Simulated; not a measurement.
# Lattice dynamics of BaCeSe3 (model cell, started as cubic perovskite with Ce in the octahedra)

Aim: the vibrations of BaCeSe3 (model cell, started as cubic perovskite with Ce in the octahedra), their spectra, and whether the structure is stable.

Calculated with an electronic-structure code; DFT PBEsol, scalar-relativistic, plane waves, PAW; PAW set soft_1.

The structure was built from a prototype and need not be the compound's stable phase.

## (1) The structure

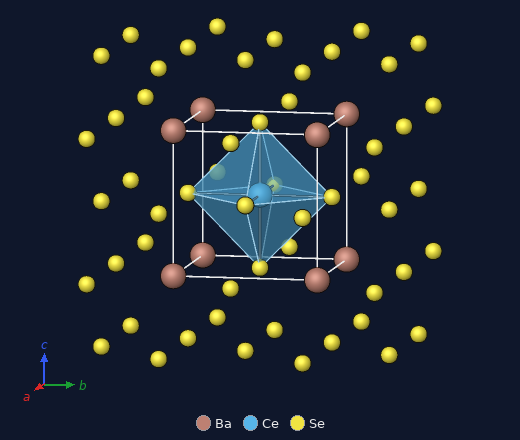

The cell as given, slightly off an axis (barium pink, cerium blue, selenium yellow). Some periodic images of atoms are drawn too.

As a file:

```cif
data_structure
_symmetry_space_group_name_H-M 'Pm-3m'
_symmetry_Int_Tables_number 221
_cell_length_a 5.5860
_cell_length_b 5.5860
_cell_length_c 5.5860
_cell_angle_alpha 90.000
_cell_angle_beta 90.000
_cell_angle_gamma 90.000
_cell_volume 174.30
loop_
_atom_site_label
_atom_site_type_symbol
_atom_site_symmetry_multiplicity
_atom_site_Wyckoff_symbol
_atom_site_fract_x
_atom_site_fract_y
_atom_site_fract_z
_atom_site_occupancy
Ba1 Ba 1 a 0.00000 0.00000 0.00000 1
Ce1 Ce 1 b 0.50000 0.50000 0.50000 1
Se1 Se 3 c 0.50000 0.50000 0.00000 1
```

## (2) Relaxation

Harmonic phonons are second derivatives at a point where the forces vanish, and they are wanted at zero stress, so atoms and cell are relaxed first.

The input, input.yaml:

```yaml
crystal:
  lattice:
    - [5.586, 0.0, 0.0]
    - [0.0, 5.586, 0.0]
    - [0.0, 0.0, 5.586]
  atoms:
    - { symbol: Ba, position: [0.0, 0.0, 0.0] }
    - { symbol: Ce, position: [0.5, 0.5, 0.5] }
    - { symbol: Se, position: [0.5, 0.5, 0.0] }
    - { symbol: Se, position: [0.5, 0.0, 0.5] }
    - { symbol: Se, position: [0.0, 0.5, 0.5] }
kpoints:
  mp_grid: { grid: [6, 6, 6] }
hamiltonian:
  xc: pbesol
  pseudopotentials: { kind: paw, paw: { folder: soft_1 }, xc_functional: pbe }
scf:
  occupations: { method: gaussian, width: 0.02 }
output:
  forces: true
  stress: true
  eigenvalues: true
  write_density: true
  write_potential: true
  elf: true
  volumetric_format: npy
relax:
  adjacent_minimum: "off"
  f_tol: 0.005
  max_steps: 80
  cell: { stress_tol: 0.05 }
```

On the command line:

```console
dft run input.yaml --threads 4 --pin off --max-ram 16384MiB --backend cpu --events-out ev --progress --plain --runs-dir out
```

Numbers of over 12 decimals in the logs are rounded to 6 here.

The log of the run:

```text
band count auto-derived: 45 (N_el = 70.0; filled up to band 35; 42 by the electrons, moments and atoms)
Engine: dft, aarch64-unknown-linux-gnu
Pseudopotentials: kind: paw
Pseudopotential: Ba, paw, valence charge 10, recommended cutoff 420 eV (normal), soft_1/Ba.paw
Pseudopotential: Ce, paw, valence charge 12, recommended cutoff 420 eV (normal), soft_1/Ce.paw
Pseudopotential: Se, paw, valence charge 16, recommended cutoff 420 eV (normal), soft_1/Se.paw
Functional definition: PBEsol
  exchange = pbesol_x
  correlation = pbesol_c
Crystal: 5 atoms, lattice volume = 174.302 Å³
Basis set: ecut = 420 eV, 3407 PW (Γ), exchange–correlation on 80×80×80 points (8 copies of the dense FFT grid, shifted against one another)
Bands: 45, of which v1, the nominal top of the filled ones, is band 35 counted from 1 (34 counted from 0)
Symmetry: 48 space group operations
Space group: Pm-3m (ITA 221), of the structure as read, at distance tolerance 5.6e-5 Å
k-points: 20 of 216
Non-local potential: Ba, projectors of the file, l = 0: 3, l = 1: 2, l = 2: 2, l = 3: 2
Non-local potential: Ce, projectors of the file, l = 0: 3, l = 1: 2, l = 2: 2, l = 3: 3
Non-local potential: Se, projectors of the file, l = 0: 2, l = 1: 2, l = 2: 3, l = 3: 1
PAW form: soft (Blöchl's): semilocal exchange-correlation on the pseudo side does not see the compensation charge
PAW frozen core: Ba, regenerated for the run's functional, and the local potential with it (the file was generated under x = pbe(κ = 0.804, μ = 0.219515), c = pbe(β = 0.066725))
PAW frozen core: Ce, regenerated for the run's functional, and the local potential with it (the file was generated under x = pbe(κ = 0.804, μ = 0.219515), c = pbe(β = 0.066725))
PAW frozen core: Se, regenerated for the run's functional, and the local potential with it (the file was generated under x = pbe(κ = 0.804, μ = 0.219515), c = pbe(β = 0.066725))
PAW one-centre angular grid: Ba, 194 points (default); XC on 64 Gauss nodes
PAW one-centre angular grid: Ce, 590 points (default); XC on 64 Gauss nodes
PAW one-centre angular grid: Se, 590 points (default); XC on 64 Gauss nodes
Initial density: superposition of atomic densities (chi_scale 0.1, normalization cell, long waves kept (reshape's long-wave potential 0.00 eV rms))
Initial wavefunctions: pseudopotential atomic-orbital guess
Functional: x = pbesol(κ = 0.804, μ = 0.123457), c = pbesol(β = 0.046)
SCF iter   1: F=—  HF=-28639.011093 eV  |F-HF|=—  |Δ(HF+E_count)|=         —  Δρ=3.86e-1  dr2=4.24e2  ethr=3.10e-3  ⟨swp⟩=7.1  Hψ=3481  notcnv=0
preconditioner: auto → Kerker (q_TF=auto, 2.343 Å⁻¹)  [metal: Δε(μ)=0.008 eV  Ē_g=6.618 eV  σ=0.020 eV  W_gap=0.21  n_scr=32 (ndim 8)  ℏωp=15.4 eV  f_vac=0.000  D(μ)=39.33/eV (n_scr^D=750)]
SCF iter   2: F=—  HF=-28634.204473 eV  |F-HF|=—  |Δ(HF+E_count)|=    4.81e0  Δρ=3.08e-1  dr2=2.63e2  ethr=3.10e-3  ⟨swp⟩=3.4  Hψ=1693  notcnv=0  defer=55
SCF iter   3: F=—  HF=-28629.910692 eV  |F-HF|=—  |Δ(HF+E_count)|=    4.29e0  Δρ=1.28e-1  dr2=4.19e1  ethr=3.10e-3  ⟨swp⟩=3.6  Hψ=1695  notcnv=0  defer=55
SCF iter   4: F=—  HF=-28628.902858 eV  |F-HF|=—  |Δ(HF+E_count)|=    1.01e0  Δρ=3.42e-2  dr2=2.23e0  ethr=3.10e-3  ⟨swp⟩=2.0  Hψ=1297  notcnv=0  defer=58
SCF iter   5: F=—  HF=-28628.576750 eV  |F-HF|=—  |Δ(HF+E_count)|=   3.26e-1  Δρ=9.50e-3  dr2=2.71e-1  ethr=3.10e-3  ⟨swp⟩=3.0  Hψ=1277  notcnv=0  defer=58
SCF iter   6: F=—  HF=-28628.578525 eV  |F-HF|=—  |Δ(HF+E_count)|=   1.78e-3  Δρ=6.10e-3  dr2=1.24e-1  ethr=3.87e-4  ⟨swp⟩=3.6  Hψ=1609  notcnv=0  defer=58
SCF iter   7: F=—  HF=-28628.577508 eV  |F-HF|=—  |Δ(HF+E_count)|=   1.02e-3  Δρ=3.31e-3  dr2=3.96e-2  ethr=1.78e-4  ⟨swp⟩=2.1  Hψ=988  notcnv=0  defer=58
SCF iter   8: F=—  HF=-28628.572264 eV  |F-HF|=—  |Δ(HF+E_count)|=   5.24e-3  Δρ=1.58e-3  dr2=6.78e-3  ethr=5.66e-5  ⟨swp⟩=2.3  Hψ=1236  notcnv=0  defer=58
SCF iter   9: F=—  HF=-28628.571246 eV  |F-HF|=—  |Δ(HF+E_count)|=   1.02e-3  Δρ=2.27e-4  dr2=1.18e-4  ethr=9.69e-6  ⟨swp⟩=3.0  Hψ=1353  notcnv=0  defer=58
SCF iter  10: F=—  HF=-28628.571322 eV  |F-HF|=—  |Δ(HF+E_count)|=   7.61e-5  Δρ=1.67e-4  dr2=5.76e-5  ethr=1.69e-7  ⟨swp⟩=2.0  Hψ=1432  notcnv=0  defer=58
SCF iter  11: F=—  HF=-28628.571355 eV  |F-HF|=—  |Δ(HF+E_count)|=   3.27e-5  Δρ=5.40e-5  dr2=8.05e-6  ethr=8.22e-8  ⟨swp⟩=1.9  Hψ=975  notcnv=0  defer=58
SCF iter  12: F=—  HF=-28628.571355 eV  |F-HF|=—  |Δ(HF+E_count)|=   3.65e-7  Δρ=1.15e-5  dr2=4.83e-7  ethr=1.15e-8  ⟨swp⟩=1.1  Hψ=843  notcnv=0  defer=58
SCF iter  13: F=-28628.571355 eV  HF=-28628.571355 eV  |F-HF|=1.05e-9  |Δ(HF+E_count)|=   6.89e-8  Δρ=1.54e-6  dr2=5.60e-9  ethr=1.43e-10  ⟨swp⟩=16.6  Hψ=6909  notcnv=0
SCF 1 converged in 13 iterations: F = -28628.571355 eV  dr2 = 5.60e-9
  greatest PAW one-centre occupation: 1.000 electrons in one spin orbital (limit 2), on the Se atom at site 2 (counted from 0), in its partial waves of l = 2
relax step   1: F+E_penalty+E_count = -28628.57135459 eV  Δ(F+E_penalty+E_count) = +0.000e0 eV  max|allowed force component| = 7.716e-29 eV/Å  Δτ_max = 0.0000 Å  P = -2.945 GPa  Ω = 174.302 Å³  (13 SCF iters, dr2 threshold 1.00e-7 eV, accepted)
Crystal: 5 atoms, lattice volume = 161.584 Å³
Basis set: ecut = 420 eV, 3119 PW (Γ), exchange–correlation on 80×80×80 points (8 copies of the dense FFT grid, shifted against one another)
Initial density: handed on by an earlier stage of this run
Initial wavefunctions: those handed on with the density
iter 1 solved again at ethr=3.09e-4 eV; its pass at ethr=3.10e-3 eV (dr2=2.16e-1 eV) is discarded
SCF iter   1: F=—  HF=-28628.707601 eV  |F-HF|=—  |Δ(HF+E_count)|=         —  Δρ=7.52e-3  dr2=2.26e-1  ethr=3.09e-4  ⟨swp⟩=1.0  Hψ=4409  notcnv=0
preconditioner: auto → Resta (q_TF=auto, 2.373 Å⁻¹)  ε∞=4.4  [insulator: Δε(μ)=0.526 eV  Ē_g=9.490 eV  σ=0.020 eV  W_gap=1.00  n_scr=32 (ndim 8)  ℏωp=17.5 eV  f_vac=0.022  D(μ)=0.00/eV (n_scr^D=0)  ε∞_Penn≈4.4]
SCF iter   2: F=—  HF=-28628.755677 eV  |F-HF|=—  |Δ(HF+E_count)|=   4.81e-2  Δρ=1.72e-2  dr2=6.35e-1  ethr=3.09e-4  ⟨swp⟩=3.2  Hψ=1782  notcnv=0  recentre
SCF iter   3: F=—  HF=-28628.685180 eV  |F-HF|=—  |Δ(HF+E_count)|=   7.05e-2  Δρ=2.33e-3  dr2=1.63e-2  ethr=3.09e-4  ⟨swp⟩=3.1  Hψ=1636  notcnv=0  defer=24
SCF iter   4: F=—  HF=-28628.682459 eV  |F-HF|=—  |Δ(HF+E_count)|=   2.72e-3  Δρ=3.65e-3  dr2=3.36e-2  ethr=2.33e-5  ⟨swp⟩=3.0  Hψ=1602  notcnv=0  defer=29
SCF iter   5: F=—  HF=-28628.680197 eV  |F-HF|=—  |Δ(HF+E_count)|=   2.26e-3  Δρ=1.59e-3  dr2=5.70e-3  ethr=2.33e-5  ⟨swp⟩=3.0  Hψ=1527  notcnv=0  defer=29
SCF iter   6: F=—  HF=-28628.679984 eV  |F-HF|=—  |Δ(HF+E_count)|=   2.13e-4  Δρ=1.25e-3  dr2=3.79e-3  ethr=8.14e-6  ⟨swp⟩=2.0  Hψ=1022  notcnv=0  defer=29
SCF iter   7: F=—  HF=-28628.679657 eV  |F-HF|=—  |Δ(HF+E_count)|=   3.27e-4  Δρ=1.18e-4  dr2=3.28e-5  ethr=5.41e-6  ⟨swp⟩=2.0  Hψ=1030  notcnv=0  defer=29
SCF iter   8: F=—  HF=-28628.679673 eV  |F-HF|=—  |Δ(HF+E_count)|=   1.56e-5  Δρ=6.00e-5  dr2=9.40e-6  ethr=4.69e-8  ⟨swp⟩=2.0  Hψ=1557  notcnv=0  defer=30
SCF iter   9: F=-28628.679672 eV  HF=-28628.679672 eV  |F-HF|=3.10e-8  |Δ(HF+E_count)|=   5.48e-7  Δρ=6.69e-6  dr2=1.25e-7  ethr=7.14e-10  ⟨swp⟩=11.2  Hψ=6197  notcnv=0
SCF 2 converged in 9 iterations: F = -28628.679672 eV  dr2 = 1.25e-7
relax step   2: F+E_penalty+E_count = -28628.67967197 eV  Δ(F+E_penalty+E_count) = -1.083e-1 eV  max|allowed force component| = 1.091e-29 eV/Å  Δτ_max = 0.0000 Å  P = +0.470 GPa  Ω = 161.584 Å³  energy of the carried Pulay correction = +5.544e-4 eV  (9 SCF iters, dr2 threshold 5.00e-7 eV, accepted)
Crystal: 5 atoms, lattice volume = 163.224 Å³
Basis set: ecut = 420 eV, 3191 PW (Γ), exchange–correlation on 80×80×80 points (8 copies of the dense FFT grid, shifted against one another)
iter 1 solved again at ethr=7.25e-6 eV; its pass at ethr=3.10e-3 eV (dr2=5.07e-3 eV) is discarded
SCF iter   1: F=—  HF=-28628.682208 eV  |F-HF|=—  |Δ(HF+E_count)|=         —  Δρ=1.03e-3  dr2=4.22e-3  ethr=7.25e-6  ⟨swp⟩=2.0  Hψ=4082  notcnv=0
preconditioner: auto → Resta (q_TF=auto, 2.369 Å⁻¹)  ε∞=4.3  [insulator: Δε(μ)=0.717 eV  Ē_g=9.536 eV  σ=0.020 eV  W_gap=1.00  n_scr=32 (ndim 8)  ℏωp=17.4 eV  f_vac=0.028  D(μ)=0.00/eV (n_scr^D=0)  ε∞_Penn≈4.3]
SCF iter   2: F=—  HF=-28628.683282 eV  |F-HF|=—  |Δ(HF+E_count)|=   1.07e-3  Δρ=2.88e-3  dr2=1.83e-2  ethr=6.02e-6  ⟨swp⟩=3.0  Hψ=1686  notcnv=0  recentre
SCF iter   3: F=—  HF=-28628.681816 eV  |F-HF|=—  |Δ(HF+E_count)|=   1.47e-3  Δρ=4.07e-4  dr2=7.41e-4  ethr=6.02e-6  ⟨swp⟩=3.0  Hψ=1533  notcnv=0
SCF iter   4: F=—  HF=-28628.681680 eV  |F-HF|=—  |Δ(HF+E_count)|=   1.35e-4  Δρ=1.30e-4  dr2=3.18e-5  ethr=1.06e-6  ⟨swp⟩=1.9  Hψ=1011  notcnv=0
SCF iter   5: F=—  HF=-28628.681699 eV  |F-HF|=—  |Δ(HF+E_count)|=   1.82e-5  Δρ=3.94e-5  dr2=4.24e-6  ethr=4.54e-8  ⟨swp⟩=2.0  Hψ=1600  notcnv=0
SCF iter   6: F=—  HF=-28628.681696 eV  |F-HF|=—  |Δ(HF+E_count)|=   2.19e-6  Δρ=1.89e-5  dr2=7.88e-7  ethr=6.06e-9  ⟨swp⟩=2.0  Hψ=1570  notcnv=0
SCF iter   7: F=-28628.681697 eV  HF=-28628.681696 eV  |F-HF|=2.98e-8  |Δ(HF+E_count)|=   9.59e-9  Δρ=3.77e-6  dr2=2.65e-8  ethr=7.14e-10  ⟨swp⟩=10.2  Hψ=7677  notcnv=0
SCF 3 converged in 7 iterations: F = -28628.681697 eV  dr2 = 2.65e-8
  greatest PAW one-centre occupation: 1.000 electrons in one spin orbital (limit 2), on the Se atom at site 4 (counted from 0), in its partial waves of l = 2
relax step   3: F+E_penalty+E_count = -28628.68169652 eV  Δ(F+E_penalty+E_count) = -2.025e-3 eV  max|allowed force component| = 4.102e-30 eV/Å  Δτ_max = 0.0000 Å  P = -0.055 GPa  Ω = 163.224 Å³  energy of the carried Pulay correction = +4.806e-4 eV  (7 SCF iters, dr2 threshold 5.00e-7 eV, accepted)
[...]
relax step   4: F+E_penalty+E_count = -28628.68173481 eV  Δ(F+E_penalty+E_count) = -3.829e-5 eV  max|allowed force component| = 5.943e-30 eV/Å  Δτ_max = 0.0000 Å  P = -0.001 GPa  Ω = 163.050 Å³  energy of the carried Pulay correction = +4.884e-4 eV  (5 SCF iters, dr2 threshold 7.64e-9 eV, accepted)
Initial wavefunctions: pseudopotential atomic-orbital guess (no wavefunctions were taken with the density)
iter 1 solved again at ethr=1.04e-7 eV; its pass at ethr=3.10e-3 eV (dr2=7.31e-5 eV) is discarded
SCF iter   1: F=—  HF=-28628.681125 eV  |F-HF|=—  |Δ(HF+E_count)|=         —  Δρ=2.55e-5  dr2=1.69e-7  ethr=1.04e-7  ⟨swp⟩=3.0  Hψ=6461  notcnv=0
preconditioner: auto → Resta (q_TF=auto, 2.370 Å⁻¹)  ε∞=4.4  [insulator: Δε(μ)=0.692 eV  Ē_g=9.528 eV  σ=0.020 eV  W_gap=1.00  n_scr=32 (ndim 8)  ℏωp=17.4 eV  f_vac=0.030  D(μ)=0.00/eV (n_scr^D=0)  ε∞_Penn≈4.4]
SCF iter   2: F=—  HF=-28628.681149 eV  |F-HF|=—  |Δ(HF+E_count)|=   2.44e-5  Δρ=1.88e-5  dr2=3.31e-7  ethr=2.42e-10  ⟨swp⟩=2.1  Hψ=1603  notcnv=0
SCF iter   3: F=—  HF=-28628.681149 eV  |F-HF|=—  |Δ(HF+E_count)|=   2.28e-7  Δρ=2.47e-5  dr2=1.52e-6  ethr=2.42e-10  ⟨swp⟩=2.0  Hψ=1294  notcnv=0  recentre
SCF iter   4: F=—  HF=-28628.681149 eV  |F-HF|=—  |Δ(HF+E_count)|=   1.20e-7  Δρ=7.23e-6  dr2=7.66e-8  ethr=2.42e-10  ⟨swp⟩=2.0  Hψ=1291  notcnv=0
SCF iter   5: F=—  HF=-28628.681149 eV  |F-HF|=—  |Δ(HF+E_count)|=  8.73e-11  Δρ=7.62e-7  dr2=1.01e-9  ethr=1.09e-10  ⟨swp⟩=1.0  Hψ=900  notcnv=0
SCF iter   6: F=-28628.681149 eV  HF=-28628.681149 eV  |F-HF|=3.64e-12  |Δ(HF+E_count)|=  2.07e-10  Δρ=1.11e-7  dr2=3.34e-11  ethr=1.00e-12  ⟨swp⟩=5.0  Hψ=4725  notcnv=0
SCF 5 converged in 6 iterations: F = -28628.681149 eV  dr2 = 3.34e-11
relax step   5: F+E_penalty+E_count = -28628.68114920 eV  Δ(F+E_penalty+E_count) = +5.856e-4 eV  max|allowed force component| = 6.324e-30 eV/Å  Δτ_max = 0.0000 Å  P = +0.002 GPa  Ω = 163.050 Å³  stress off target by 1.69e-3 GPa  SCF on the basis re-selected at this cell (its energy is not comparable with the rows above)  (6 SCF iters)
basis re-selected at this cell: Δ(F+E_penalty+E_count) = +5.856e-4 eV, ΔP = +0.002 GPa vs the last step (what re-selecting the basis moved, of the pressure what is left beyond the Pulay correction that the steps carried, after the strain that the cell walked since its last selection, with what the two solves' SCF thresholds leave and, on support functions, any second-order correction that the steps lacked; it is no m [...]
SCF converged after 6 iterations
Free energy (F): -28628.681149 eV
Harris-Foulkes:  -28628.681149 eV  (|F-HF|=3.64e-12)
Internal energy: -28628.681149 eV  (E = F + TS)
E sigma→0 (E₀):  -28628.681149 eV
Fermi energy:    7.773228 eV
--- Per-component energies (eV) ---
  E_band       = -1287.497582
  E_kinetic    = 728.010201
  E_local      = -10011.005850  (includes V_loc(G=0)·N_el)
  E_nonlocal   = -857.404780
  E_hartree    = 5060.873430
  E_xc         = -595.697688
  E_vxc        = -570.364762  (∫ρ·V_xc dr)
  E_paw        = -16857.232652  (= ΣΔE_a)
  E_vpaw       = -698.477758  (= ΣTr[D̂ρ^β])
  E_aug_tail   = -0.001143  (compensation charges beyond the density's cutoff)
  E_ewald      = -6099.625310
  E_core_change = 3.402643  (= ΣΔE_core)
  E_smearing   = -0.000000  (= −TS)
  E_closure    = 0.000000  (closes the sum)
  Σ components = -28628.681149   (vs F -28628.681149, Δ=0.00e0)
--- Forces (eV/Å), atoms counted from 1 ---
  atom   1  Ba    -0.00000000     0.00000000     0.00000000
  atom   2  Ce    -0.00000000     0.00000000    -0.00000000
  atom   3  Se    -0.00000000    -0.00000000     0.00000000
  atom   4  Se     0.00000000     0.00000000     0.00000000
  atom   5  Se     0.00000000     0.00000000     0.00000000
  max |Σ_I F_I| component: 1.76e-29 eV/Å
--- Stress (GPa, compression-positive) ---
        0.001686      -0.000000       0.000000
       -0.000000       0.001686       0.000000
        0.000000       0.000000       0.001686
  P = ⅓ Tr σ = 0.0017 GPa (0.017 kbar)
--- Band table (eV; the first three rows and the last of 20) ---
  k-point 0: bands = [... 31 lower, 6.1428, 6.7211, 6.7211, 6.7211, 8.1860, 8.5369, 8.5369, 8.5369, ... 6 higher]
  k-point 1: bands = [... 31 lower, 5.9906, 6.1969, 6.6989, 6.6989, 8.1784, 8.3549, 8.3549, 8.4950, ... 6 higher]
  k-point 2: bands = [... 31 lower, 5.6591, 5.7326, 6.6752, 6.6752, 8.1658, 8.2630, 8.2630, 8.4550, ... 6 higher]
  k-point 19: bands = [... 31 lower, 4.4296, 7.4267, 7.4267, 7.4267, 8.1191, 8.1644, 8.1644, 8.1644, ... 6 higher]
--- Relaxed structure (4 steps of the walk, 4 accepted, 1 SCFs on fresh bases) ---
  F+E_penalty+E_count = -28628.68114920 eV   max|allowed force component| = 6.324e-30 eV/Å   (the final SCF, on the basis selected at the relaxed cell)
  cell:  # Å, volume = 163.0496 Å³
    - [5.463110, 0, 0]
    - [0, 5.463110, 0.0]
    - [0, 0.0, 5.463110]
  atoms:
    - { symbol: Ba, position: [0, 0, 0] }
    - { symbol: Ce, position: [0.500000, 0.500000, 0.500000] }
    - { symbol: Se, position: [0.500000, 0.500000, 0] }
    - { symbol: Se, position: [0.500000, 0, 0.500000] }
    - { symbol: Se, position: [0, 0.500000, 0.500000] }
```

Elapsed: 14 s, on 4 threads of Arm Neoverse V2, shared host; peak memory 0.62 GiB; 54 s of CPU time.

Relaxation path:

| step | energy less that of the first step (eV) | largest force component (eV/Å) | pressure (GPa) | volume (Å³) |
| --- | --- | --- | --- | --- |
| 1 | 0.0000 | 0.0000 | -2.95 | 174.30 |
| 2 | -0.1083 | 0.0000 | 0.47 | 161.58 |
| 3 | -0.1103 | 0.0000 | -0.06 | 163.22 |
| 4 | -0.1104 | 0.0000 | 0.00 | 163.05 |
| 5* | -0.1098 | 0.0000 | 0.00 | 163.05 |

Relaxation steps marked * repeat the geometry before them on a plane-wave basis chosen anew for their cell, so energy and pressure can jump there.

Forces are held to the 48 operations that the run works with; a distortion that breaks them can't arise in this run.

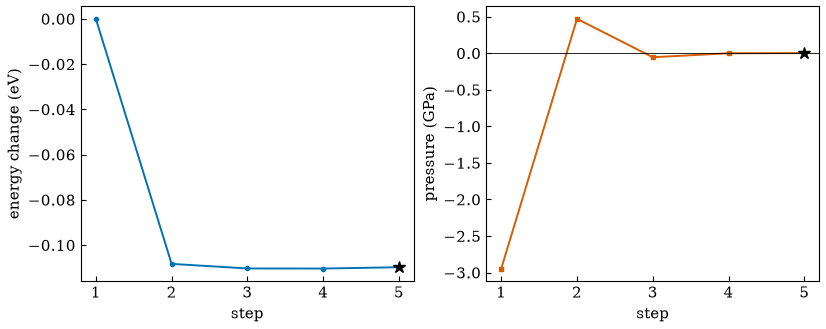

Energy and pressure along the relaxation. Stars mark steps on a basis chosen anew.

| conventional cell, symmetrised | before | after | change |
| --- | --- | --- | --- |
| a (Å) | 5.586 | 5.463 | -2.2 % |
| b (Å) | 5.586 | 5.463 | -2.2 % |
| c (Å) | 5.586 | 5.463 | -2.2 % |
| volume (Å³/atom) | 34.86 | 32.61 | -6.5 % |

Final coordinates:

```xyz
5
Lattice="5.4631 0.0000 0.0000 0.0000 5.4631 0.0000 0.0000 0.0000 5.4631" Properties=species:S:1:pos:R:3 pbc="T T T"
Ba    0.0000    0.0000    0.0000
Ce    2.7316    2.7316    2.7316
Se    2.7316    2.7316    0.0000
Se    2.7316    0.0000    2.7316
Se    0.0000    2.7316    2.7316
```

Numbers from this step:

| Item | Value |
| --- | --- |
| pressure | 0.001686 GPa |
| gap on the k-mesh | 0.6923 eV |
| volume per atom | 32.61 Å³ |
| direct gap on mesh | 0.6923 eV |

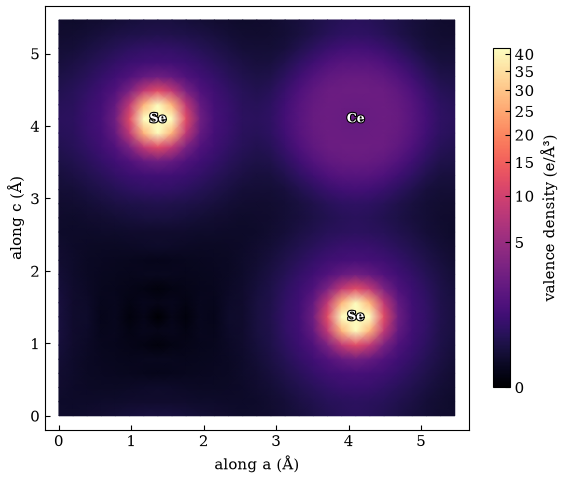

Valence density in the ac plane at fractional y = 0.500, with atoms of Ce and Se within 0.2 Å of it. It is the smooth field of the valence electrons, not physical close to the nuclei. The map starts off the cell's origin, so that atoms lie inside it. The colour scale is stretched toward low values.

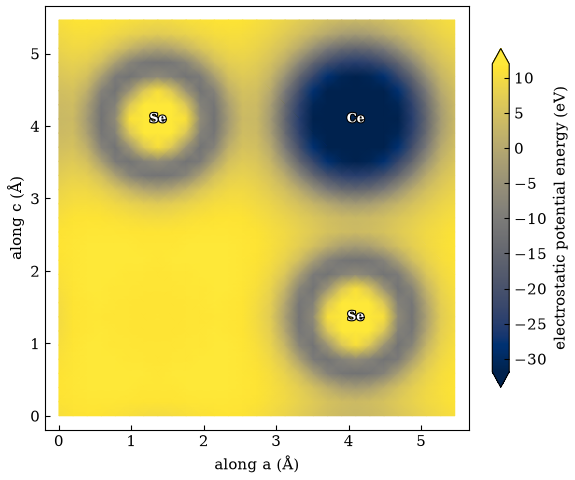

Electrostatic potential energy in the ac plane at fractional y = 0.500, with atoms of Ce and Se within 0.2 Å of it. With pseudopotentials it is smooth inside the atoms' cores, unlike the true potential. The map starts off the cell's origin, so that atoms lie inside it.

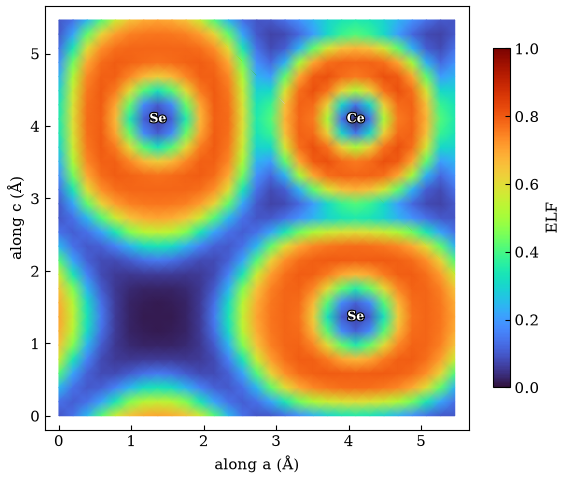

ELF in the ac plane at fractional y = 0.500, with atoms of Ce and Se within 0.2 Å of it. It is the smooth field of the valence electrons, not physical close to the nuclei. The map starts off the cell's origin, so that atoms lie inside it.

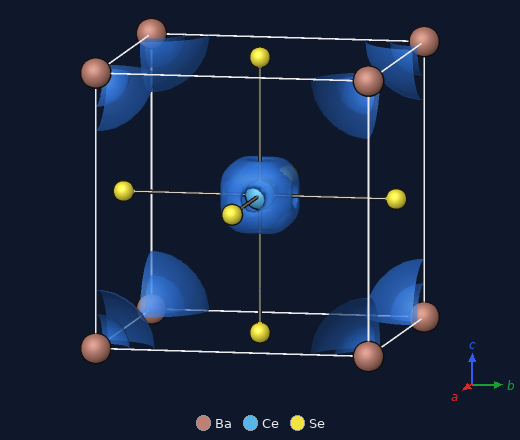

Surface of ELF = 0.8.

In this step the volume went from 34.86 to 32.61 Å³/atom.

[end of part 1 of 3]

[Logs are printed without paths, hosts, clocks, repeated set-up lines and the standing remarks that a program may print on its own settings, such as how far it seeks lower states.]

[Hosts, paths, dates, database ids (printed as entryN), source tags and the programs' standing remarks are cut or masked in the printed files.]
